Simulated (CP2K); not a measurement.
**CuF2 (SMILES [F][Cu][F]): GFN2-xTB**

What is the vertical electron affinity of CuF2 at GFN2-xTB? 

The results are computed with CP2K 2026.2.

1 further run of the same task is left out (it didn't finish).

## 1. The system as given

CuF2 has 3 atoms, charge 0, and is taken as a doublet. As SMILES, `[F][Cu][F]`. The shape comes from GFN2-xTB, which is rough for such elements, and wasn't checked as a minimum.

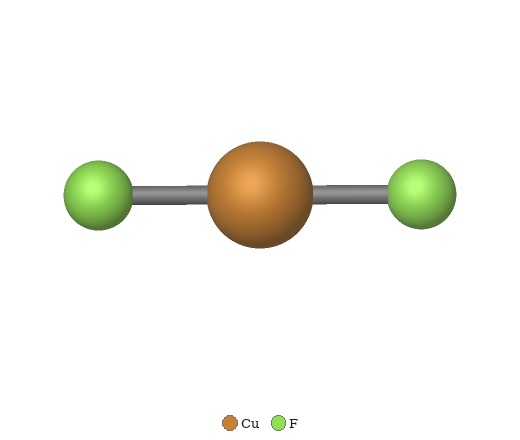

Viewed from a chosen angle; copper orange, fluorine green.

## 2. Energy and forces at GFN2-xTB

The input, molecule.xyz:

```xyz
3

Cu     0.000170     0.000100    -0.000210
F     -0.016560    -0.020420     1.700130
F      0.016390     0.020320    -1.699920
```

The input, job.inp:

```
&GLOBAL
 PROJECT_NAME job
 RUN_TYPE ENERGY_FORCE
 PRINT_LEVEL MEDIUM
&END GLOBAL

&FORCE_EVAL
 METHOD QS
 &DFT
  MULTIPLICITY 2
  UKS T
  &QS
   METHOD XTB
   EPS_DEFAULT 1.0E-10
   &XTB
    GFN_TYPE TBLITE
    &TBLITE
     METHOD GFN2
    &END TBLITE
    CHECK_ATOMIC_CHARGES F
   &END XTB
  &END QS
  &POISSON
   PERIODIC NONE
   POISSON_SOLVER ANALYTIC
  &END POISSON
  &SCF
   SCF_GUESS ATOMIC
   EPS_SCF 1.0E-06
   MAX_SCF 150
   ADDED_MOS 2
   &DIAGONALIZATION
    ALGORITHM STANDARD
   &END DIAGONALIZATION
   &MIXING
    METHOD DIRECT_P_MIXING
    ALPHA 0.4
   &END MIXING
  &END SCF
  &PRINT
   &MOMENTS
    PERIODIC F
    REFERENCE COM
    MAX_MOMENT 1
   &END MOMENTS
   &MO ON
    ENERGIES T
    OCCUPATION_NUMBERS T
    NDIGITS 6
    &EACH
     QS_SCF 0
    &END EACH
    ADD_LAST NUMERIC
   &END MO
   &HIRSHFELD OFF
   &END HIRSHFELD
  &END PRINT
 &END DFT
 &SUBSYS
  &CELL
   ABC 12 12 15.4
   PERIODIC NONE
  &END CELL
  &TOPOLOGY
   COORD_FILE_NAME molecule.xyz
   COORD_FILE_FORMAT XYZ
   &CENTER_COORDINATES
   &END CENTER_COORDINATES
  &END TOPOLOGY
 &END SUBSYS
 &PRINT
  &FORCES ON
  &END FORCES
 &END PRINT
&END FORCE_EVAL
```

The run is started by

```
$ OMP_NUM_THREADS=1 cp2k.psmp -i job.inp -o job.out
```

The log of the run:

```text
CP2K| version string:                                       CP2K version 2026.2
[...]
 GLOBAL| Method name                                                        CP2K
[...]
 GLOBAL| Run type                                                   ENERGY_FORCE
[...]
                             - Atoms:                                          3
[...]
                             - Spherical basis functions:                     17
[...]
 Number of electrons:                                                         13
[...]
  *** SCF run converged in    13 steps ***
[...]
  Fermi energy:                                                -0.44464017774735
[...]
 TB_DIPOLE| Moment [Debye]          0.00099110       0.00058596      -0.00168914
 TB_DIPOLE| Derivative [a.u.]       0.00000000       0.00000000       0.00000000
[...]
 ENERGY| Total FORCE_EVAL ( QS ) energy [hartree]            -13.416939592669484
 FORCES| Atomic forces [hartree/bohr]
 FORCES|   Atom     x               y               z               |f|
 FORCES|      1 -1.61210032E-05 -1.07297783E-05  2.16029065E-04   2.16895302E-04
 FORCES|      2  2.15166668E-05  2.19926956E-05 -1.49501375E-03   1.49533032E-03
 FORCES|      3 -5.39566361E-06 -1.12629173E-05  1.27898469E-03   1.27904566E-03
 FORCES| Sum    -1.66865491E-19  2.32087028E-19 -8.67361738E-18
 FORCES| Total atomic force                                       8.67832627E-18
[...]
```

Wall time 1.3 s (1 thread of Intel Xeon Platinum 8259CL at 2.50GHz (Skylake/Cascade Lake), shared host); peak memory 0.19 GiB.

## 3. The singlet anion, same level

molecule.xyz is that of step 2.

The input, molecule.inp:

```
&GLOBAL
  PROJECT molecule
  RUN_TYPE ENERGY_FORCE
  PRINT_LEVEL MEDIUM
&END

&FORCE_EVAL
  METHOD QUICKSTEP
  &DFT
    CHARGE -1
    &QS
      METHOD XTB
      EPS_DEFAULT 1.0E-10
      &XTB
        GFN_TYPE TBLITE
        &TBLITE
          METHOD GFN2
        &END
        CHECK_ATOMIC_CHARGES F
      &END
    &END
    &POISSON
      PERIODIC NONE
      POISSON_SOLVER ANALYTIC
    &END
    &SCF
      SCF_GUESS ATOMIC
      EPS_SCF 1.0E-06
      MAX_SCF 150
      ADDED_MOS 4
      &DIAGONALIZATION
        ALGORITHM STANDARD
      &END
      &MIXING
        METHOD DIRECT_P_MIXING
        ALPHA 0.4
      &END
      &SMEAR ON
        METHOD FERMI_DIRAC
        ELECTRONIC_TEMPERATURE [K] 300
      &END
    &END
    &PRINT
      &MOMENTS
        PERIODIC F
        REFERENCE COM
        MAX_MOMENT 1
      &END
      &MO ON
        ENERGIES T
        OCCUPATION_NUMBERS T
        NDIGITS 6
        &EACH
          QS_SCF 0
        &END
        ADD_LAST NUMERIC
      &END
      &HIRSHFELD OFF
      &END
    &END
  &END
  &SUBSYS
    &CELL
      ABC 12 12 15.4
      PERIODIC NONE
    &END
    &TOPOLOGY
      COORD_FILE_NAME molecule.xyz
      COORD_FILE_FORMAT XYZ
      &CENTER_COORDINATES
      &END
    &END
  &END
  &PRINT
    &FORCES ON
    &END
  &END
&END
```

The run is started by

```
$ OMP_NUM_THREADS=1 cp2k.psmp -i molecule.inp > molecule.out 2>&1
```

The log of the run:

```text
CP2K| version string:                                       CP2K version 2026.2
[...]
 GLOBAL| Method name                                                        CP2K
[...]
 GLOBAL| Run type                                                   ENERGY_FORCE
[...]
                             - Atoms:                                          3
[...]
                             - Spherical basis functions:                     17
[...]
 Number of electrons:                                                         26
[...]
  *** SCF run converged in     9 steps ***
[...]
  Fermi energy:                                                 0.14408188983813
[...]
 TB_DIPOLE| Moment [Debye]          0.00084510       0.00050421      -0.00215855
 TB_DIPOLE| Derivative [a.u.]       0.00000000       0.00000000       0.00000000
[...]
 ENERGY| Total FORCE_EVAL ( QS ) energy [hartree]            -13.685324247966498
 FORCES| Atomic forces [hartree/bohr]
 FORCES|   Atom     x               y               z               |f|
 FORCES|      1 -1.13922466E-05 -7.96748381E-06  2.13227602E-04   2.13680309E-04
 FORCES|      2 -1.13879839E-04 -1.43872027E-04  1.22337515E-02   1.22351275E-02
 FORCES|      3  1.25272085E-04  1.51839511E-04 -1.24469791E-02   1.24485356E-02
 FORCES| Sum     2.43945489E-19 -2.71050543E-20  2.08166817E-17
 FORCES| Total atomic force                                       2.08181287E-17
[...]
```

It took 1.1 s on 1 thread of Intel Xeon Platinum 8259CL at 2.50GHz (Skylake/Cascade Lake), shared host; peak memory 0.19 GiB.

## 4. Outcome

Level: GFN2-xTB.

| quantity | value |
| --- | --- |
| doublet CuF2: total energy | -13.41694 Eh |
| doublet CuF2: dipole moment (from atomic charges alone) | 0.00 D |
| doublet CuF2: HOMO energy (highest over α and β) | -12.21 eV |
| doublet CuF2: LUMO energy (lowest over α and β) | -11.99 eV |
| doublet CuF2: largest force on an atom | 0.077 eV/Å |
| singlet anion: total energy | -13.68532 Eh |
| singlet anion: HOMO energy | -3.14 eV |
| singlet anion: LUMO energy | 4.83 eV |
| singlet anion: HOMO–LUMO gap | 7.98 eV |
| singlet anion: largest force on an atom | 0.640 eV/Å |
| vertical electron affinity (to the singlet anion) | 7.303 eV |

In words: At fixed nuclei the extra electron is bound by 7.30 eV (705 kJ/mol). A minimal valence basis can't be trusted even for the sign of an electron affinity. No empirical shift is applied, and without it xTB methods put this difference several eV too high.
